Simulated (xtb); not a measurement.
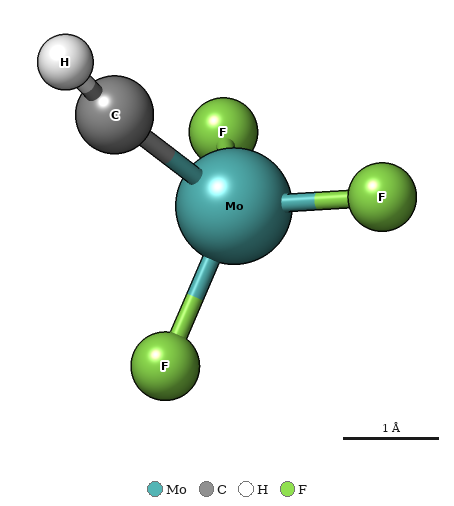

The input geometry (ball-and-stick view, seen at a tilt). Sticks mark near contacts. Bond lengths as drawn: C–H 0.99 Å, C–Mo 1.89 Å and F–Mo 1.76 to 1.83 Å.

**CHF₃Mo: calculation of the molecule and its ions**

- system: CHF₃Mo (Mo(CH)F3)
- method: GFN1-xTB, GBSA solvent ch2cl2 (xtb 6.7.1)

What the program printed
```
* xtb version 6.7.1
   ID    Z sym.   atoms
    1   42 mo     1
    2    6 c      2
    3    1 h      3
    4    9 f      4-6

           -------------------------------------------------
          |                Calculation Setup                |
           -------------------------------------------------

          program call               : xtb struc.tmol --molden --gbsa ch2cl2 bar1M --vipea --gfn2 --parallel 1
          coordinate file            : struc.tmol
          omp threads                :                     1

           -------------------------------------------------
          |                 G F N 1 - x T B                 |
           -------------------------------------------------

      * Hamiltonian:
        H0-scaling (s, p, d)           1.850000    2.250000    2.000000
        zeta-weighting                 0.000000
      * Dispersion:
        s8                             2.400000
        a1                             0.630000
        a2                             5.000000
        s9                             0.000000
      * Repulsion:
        kExp                           1.500000
        rExp                           1.000000
      * Coulomb:
        alpha                          2.000000
        third order                    atomic
        anisotropic                    false
      * Halogen bond correction:
        rad-scale                      1.300000
        damping                        0.440000

      * Solvation model:               GBSA
        Solvent                        ch2cl2
        Parameter file                 internal GFN1-xTB/GBSA
        Dielectric constant                7.0000E+00
        Reference state                gsolv [1 bar gas/1 M solution]
        Free energy shift                  6.5771E-03 Eh       4.1272E+00 kcal/mol
        Temperature                        2.9815E+02 K
        Density                            1.3300E+00 kg/L
        Solvent mass                       8.4930E+01 g/mol
        Interaction kernel             Still
        Born radius scaling (c1)           1.4929E+00
        Born radii integrator          GBOBC
        Born offset                        6.4057E-02 a0       1.2105E-01 AA
        H-bond correction              false
        Ion screening                  false
        Surface tension                    1.0000E-05 Eh       1.5569E+01 dyn/cm
        Grid points                               230 per atom

          ...................................................
          :                      SETUP                      :
          :.................................................:
          :  # basis functions                  28          :
          :  # atomic orbitals                  27          :
          :  # shells                           13          :
          :  # electrons                        32          :
          :  # halogen bonds                     0          :
          :  max. iterations                   250          :
          :  Hamiltonian                  GFN1-xTB          :
          :  restarted?                      false          :
          :  GBSA solvation                   true          :
          :  PC potential                    false          :
          :  electronic temp.          300.0000000     K    :
          :  accuracy                    1.0000000          :
          :  -> integral cutoff          0.2500000E+02      :
          :  -> integral neglect         0.1000000E-07      :
          :  -> SCF convergence          0.1000000E-05 Eh   :
          :  -> wf. convergence          0.2000000E-04 e    :
          :  Broyden damping             0.4000000          :
          :  net charge                          0          :
          :  unpaired electrons                  0          :
          ...................................................

 iter      E             dE          RMSdq      gap      omega  full diag
   1    -20.2050985 -0.202051E+02  0.113E+01    3.30       0.0  T
   2    -20.2550672 -0.499686E-01  0.493E+00    2.50       1.0  T
   3    -20.2641970 -0.912981E-02  0.349E+00    2.85       1.0  T
   4    -20.2682945 -0.409748E-02  0.221E-01    2.69       1.0  T
   5    -20.2684421 -0.147617E-03  0.979E-02    2.72       1.0  T
   6    -20.2684472 -0.512123E-05  0.337E-02    2.71       1.2  T
   7    -20.2684502 -0.296335E-05  0.449E-03    2.71       9.1  T
   8    -20.2684502 -0.262164E-07  0.448E-04    2.71      91.0  T
   9    -20.2684502 -0.368985E-10  0.309E-04    2.71     132.1  T
  10    -20.2684502 -0.200096E-09  0.517E-06    2.71    7898.8  T
  11    -20.2684502 -0.142109E-13  0.279E-06    2.71   14637.7  T

   *** convergence criteria satisfied after 11 iterations ***

         #    Occupation            Energy/Eh            Energy/eV
      -------------------------------------------------------------
         1        2.0000           -0.8407934             -22.8792
       ...           ...                  ...                  ...
        10        2.0000           -0.5387545             -14.6603
        11        2.0000           -0.5348405             -14.5538
        12        2.0000           -0.5326505             -14.4942
        13        2.0000           -0.5304185             -14.4334
        14        2.0000           -0.4771654             -12.9843
        15        2.0000           -0.4007383             -10.9046
        16        2.0000           -0.3991385             -10.8611 (HOMO)
        17                         -0.2994666              -8.1489 (LUMO)
        18                         -0.2913927              -7.9292
        19                         -0.2547678              -6.9326
        20                         -0.2406594              -6.5487
        21                         -0.2279958              -6.2041
       ...                                ...                  ...
        27                          0.6295395              17.1306
      -------------------------------------------------------------
                  HL-Gap            0.0996719 Eh            2.7122 eV
             Fermi-level           -0.3493026 Eh           -9.5050 eV

 SCC (total)                   0 d,  0 h,  0 min,  0.003 sec
 SCC setup                      ...        0 min,  0.000 sec (  4.223%)
 Dispersion                     ...        0 min,  0.000 sec (  0.450%)
 classical contributions        ...        0 min,  0.000 sec (  0.139%)
 integral evaluation            ...        0 min,  0.001 sec ( 22.075%)
 iterations                     ...        0 min,  0.001 sec ( 39.341%)
 molecular gradient             ...        0 min,  0.001 sec ( 31.843%)
 printout                       ...        0 min,  0.000 sec (  1.648%)

         :::::::::::::::::::::::::::::::::::::::::::::::::::::
         ::                     SUMMARY                     ::
         :::::::::::::::::::::::::::::::::::::::::::::::::::::
         :: total energy             -20.186043022723 Eh    ::
         :: w/o Gsasa/hb/shift       -20.190392359399 Eh    ::
         :: gradient norm              0.173419737176 Eh/a0 ::
         :: HOMO-LUMO gap              2.712209985018 eV    ::
         ::.................................................::
         :: SCC energy               -20.268450182952 Eh    ::
         :: -> electrostatic           0.184453947728 Eh    ::
         :: -> Gsolv                  -0.008727581712 Eh    ::
         ::    -> Gelec               -0.013076918388 Eh    ::
         ::    -> Gsasa               -0.002227786290 Eh    ::
         ::    -> Ghb                  0.000000000000 Eh    ::
         ::    -> Gshift               0.006577122966 Eh    ::
         :: repulsion energy           0.084040251796 Eh    ::
         :: dispersion energy         -0.001633091567 Eh    ::
         :: halogen bond corr.         0.000000000000 Eh    ::
         :: add. restraining           0.000000000000 Eh    ::
         :: total charge               0.000000000000 e     ::
         :::::::::::::::::::::::::::::::::::::::::::::::::::::

           -------------------------------------------------
          |        vertical delta SCC IP calculation        |
           -------------------------------------------------

 iter      E             dE          RMSdq      gap      omega  full diag
   1    -19.8059508 -0.198060E+02  0.271E+00    2.71       0.0  T
   2    -19.8175182 -0.115674E-01  0.185E+00    3.07       1.0  T
   3    -19.8190525 -0.153426E-02  0.992E-01    2.95       1.0  T
   4    -19.8192815 -0.229019E-03  0.461E-01    3.04       1.0  T
   5    -19.8194697 -0.188253E-03  0.109E-01    3.00       1.0  T
   6    -19.8194746 -0.485064E-05  0.340E-02    3.00       1.2  T
   7    -19.8194761 -0.147306E-05  0.170E-02    3.00       2.4  T
   8    -19.8194771 -0.106132E-05  0.435E-04    3.00      93.9  T
   9    -19.8194771 -0.669694E-09  0.190E-05    3.00    2151.8  T
  10    -19.8194771  0.622791E-11  0.419E-05    3.00     973.8  T
     SCC iter.                  ...        0 min,  0.001 sec
     gradient                   ...        0 min,  0.001 sec
------------------------------------------------------------------------
empirical IP shift (eV):    4.8455
delta SCC IP (eV):    7.3717
------------------------------------------------------------------------
           -------------------------------------------------
          |        vertical delta SCC EA calculation        |
           -------------------------------------------------

 iter      E             dE          RMSdq      gap      omega  full diag
   1    -20.5091095 -0.205091E+02  0.521E+00    0.20       0.0  T
   2    -20.5183661 -0.925666E-02  0.355E+00    0.22       1.0  T
   3    -20.5201424 -0.177627E-02  0.134E+00    0.21       1.0  T
   4    -20.5224445 -0.230211E-02  0.467E-01    0.22       1.0  T
   5    -20.5223843  0.602405E-04  0.401E-01    0.22       1.0  T
   6    -20.5224855 -0.101268E-03  0.107E-02    0.22       3.8  T
   7    -20.5224858 -0.287795E-06  0.579E-03    0.22       7.1  T
   8    -20.5224859 -0.722523E-07  0.179E-03    0.22      22.8  T
   9    -20.5224859 -0.320335E-08  0.381E-05    0.22    1070.6  T
  10    -20.5224859 -0.292388E-11  0.756E-06    0.22    5399.6  T
     SCC iter.                  ...        0 min,  0.001 sec
     gradient                   ...        0 min,  0.001 sec
------------------------------------------------------------------------
empirical EA shift (eV):    4.8455
delta SCC EA (eV):    2.0672
------------------------------------------------------------------------
           -------------------------------------------------
          |                Property Printout                |
           -------------------------------------------------

    * Orbital Energies and Occupations

         #    Occupation            Energy/Eh            Energy/eV
      -------------------------------------------------------------
         1        2.0000           -0.7465359             -20.3143
       ...           ...                  ...                  ...
         5        2.0000           -0.4686405             -12.7524
         6        2.0000           -0.4637215             -12.6185
         7        2.0000           -0.4612387             -12.5509
         8        2.0000           -0.4564335             -12.4202
         9        2.0000           -0.4525615             -12.3148
        10        2.0000           -0.4492980             -12.2260
        11        2.0000           -0.4451302             -12.1126
        12        2.0000           -0.4431770             -12.0595
        13        2.0000           -0.4408129             -11.9951
        14        2.0000           -0.3882161             -10.5639
        15        2.0000           -0.3113765              -8.4730
        16        2.0000           -0.3098154              -8.4305
        17        0.9859           -0.2090268              -5.6879 (HOMO)
        18        0.0141           -0.2009618              -5.4684 (LUMO)
        19                         -0.1636159              -4.4522
        20                         -0.1505960              -4.0979
        21                         -0.1380325              -3.7561
        22                          0.0055344               0.1506
        23                          0.0885832               2.4105
        24                          0.1862787               5.0689
        25                          0.1939662               5.2781
        26                          0.4896920              13.3252
        27                          0.7085566              19.2808
      -------------------------------------------------------------
                  HL-Gap            0.0080650 Eh            0.2195 eV
             Fermi-level           -0.2322077 Eh           -6.3187 eV

  Mulliken/CM5 charges         n(s)   n(p)   n(d)
     1      1.04735  1.50978   0.583  0.956  3.414
     2     -0.64921 -0.80675   1.177  3.472  0.000
     3      0.07585  0.13783   0.924  0.000  0.000
     4     -0.47713 -0.61054   1.811  5.666  0.000
     5     -0.49342 -0.61626   1.810  5.683  0.000
     6     -0.50344 -0.61406   1.812  5.692  0.000

Wiberg/Mayer (AO) data.
largest (>0.10) Wiberg bond orders for each atom

 ---------------------------------------------------------------------------
     #   Z sym  total        # sym  WBO       # sym  WBO       # sym  WBO
 ---------------------------------------------------------------------------
     1  42      5.388 --     2      2.768     4      0.878     5      0.838
                             6      0.817
     2   6      3.810 --     1      2.768     3      0.905
     3   1      0.999 --     2      0.905
     4   9      0.955 --     1      0.878
     5   9      0.924 --     1      0.838
     6   9      0.903 --     1      0.817
 ---------------------------------------------------------------------------

Topologies differ in total number of bonds
Writing topology from bond orders to xtbtopo.mol

MOs/occ written to file <molden.input>

 dipole moment from electron density (au)
     X       Y       Z
   0.6979   0.2479  -1.2331  total (Debye):    3.656

           -------------------------------------------------
          | TOTAL ENERGY              -20.440078731812 Eh   |
          | GRADIENT NORM               0.172901921932 Eh/α |
          | HOMO-LUMO GAP               0.219459950193 eV   |
           -------------------------------------------------

------------------------------------------------------------------------
------------------------------------------------------------------------
 total:
 *  cpu-time:     0 d,  0 h,  0 min,  0.013 sec
 * ratio c/w:     1.000 speedup
 SCF:
 *  cpu-time:     0 d,  0 h,  0 min,  0.009 sec
 * ratio c/w:     1.000 speedup
```

Standard error
```
normal termination of xtb
```

This output came from the following input.

Input file (struc.tmol)
```
$coord
      0.040767061687      0.056786270045     -1.082584412549  mo
     -0.115195814831      0.017402487882      2.494325100939  c
      0.127509270259      0.035090324408      4.346489139385  h
      3.237121638471     -0.063402201207     -1.975362843415  f
     -1.636886438329      2.877264872011     -1.910199417460  f
     -1.686162936755     -2.845914315604     -1.855881129734  f
$end
```

Run as:
```bash
xtb struc.tmol --molden --gbsa ch2cl2 bar1M --vipea --gfn2 --parallel 1 > xtb.out 2> xtb.err
```

Summary

```csv
quantity,value
outcome,converged
electrons treated,32
total energy,−20.186043 hartree
dispersion energy,−0.001633 hartree
solvation energy,−0.008728 hartree
basis functions,28
hardware,"1 thread of Arm Neoverse V2, 24 GiB of memory available, shared host"
peak memory,0.078 GiB
```
